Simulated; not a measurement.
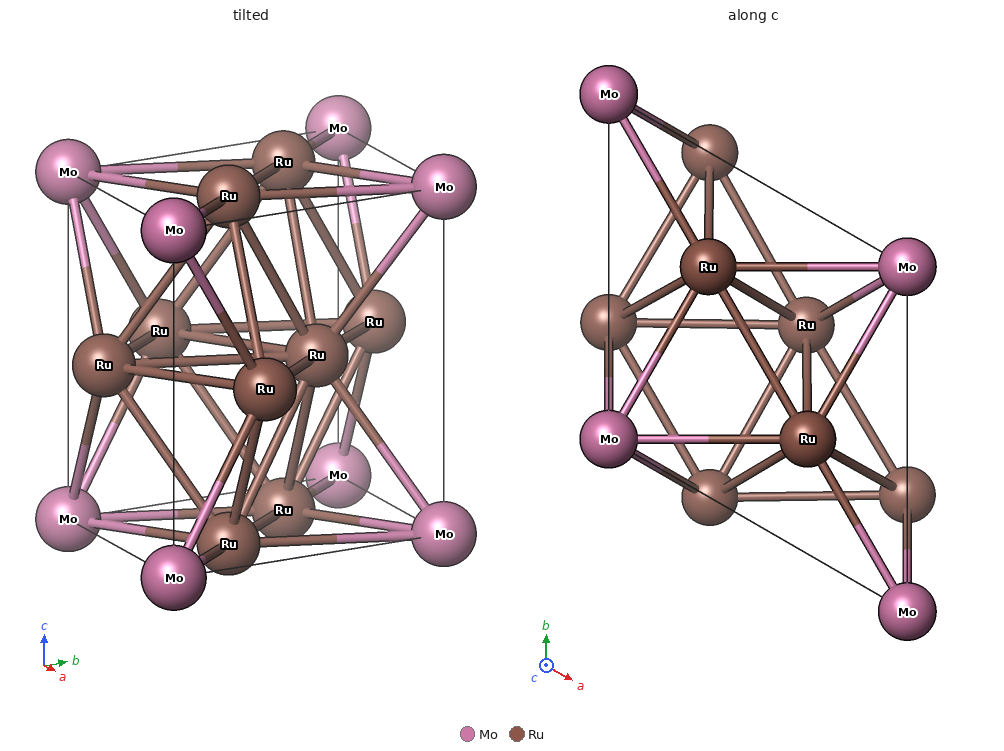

A ball-and-stick picture of a crystal structure, seen slightly off an axis and along the c axis. The parallelepiped is the conventional unit cell. Cell: a = 4.75 Å, b = 4.75 Å, c = 4.32 Å, α = 90.00°, β = 90.00°, γ = 120.00°.

The cell started as a structure type filled with these elements by a generator (whether the compound takes this form wasn't checked). Earlier steps of the study, as a rule a relaxation of our own, may have changed the cell and positions, so they can lie some per cent off the listed ones. It was the input of a calculation with the program.

Give a description of the structure.

Answer. The material is MoRu5. The structure has P-62m (No. 189) symmetry and a primitive hexagonal lattice. It has 6 atoms to the cell (1 Mo, 5 Ru). The coordination shell of Mo holds twelve Ru in an anticuboctahedral arrangement at about 2.7 Å. Ru takes two kinds of site: 2c with nine Ru and three Mo in an anticuboctahedral arrangement (about 2.7 Å to Ru, 2.7 Å to Mo); 3g with ten Ru and two Mo in an anticuboctahedral arrangement (about 2.7 to 2.8 Å to Ru, 2.7 Å to Mo). The bonds build a three-dimensional framework.

All computed values are from DFT r2SCAN, scalar-relativistic, plane waves, PAW. Settings: an energy cutoff of 500 eV, a 12×12×10 mesh of k-points, Gaussian smearing of 0.1 eV, no spin polarisation.

How large a gap does the method give, if there is one?

Answer. A metal: bands cross the Fermi level.

What does a Bader analysis give?

Answer. Mo +0.81 e; Ru -0.18 to -0.15 e.

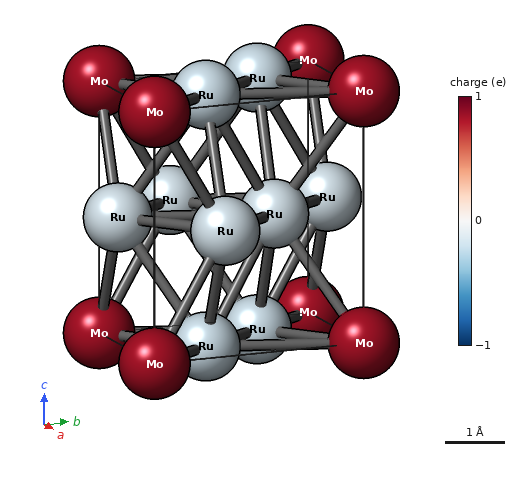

The atoms coloured by those charges. The run's cell of 6 atoms is drawn.

Is the structure relaxed at this level of theory?

Answer. No. The largest force is 0.04 eV/Å, on Ru. The pressure is -5.9 GPa, so the cell would contract.

Timing: the r2SCAN single point behind this (6 atoms in its input) needed 87 s of wall time on 4 threads of Intel Xeon Platinum 8488C (Sapphire Rapids), with a peak memory of 1.3 GiB. Command: `dft run input.yaml --threads 4 --pin off --max-ram 8192MiB --backend cpu --events-out ev --progress --plain --runs-dir out`. The host was shared with other jobs. The program was a development build.
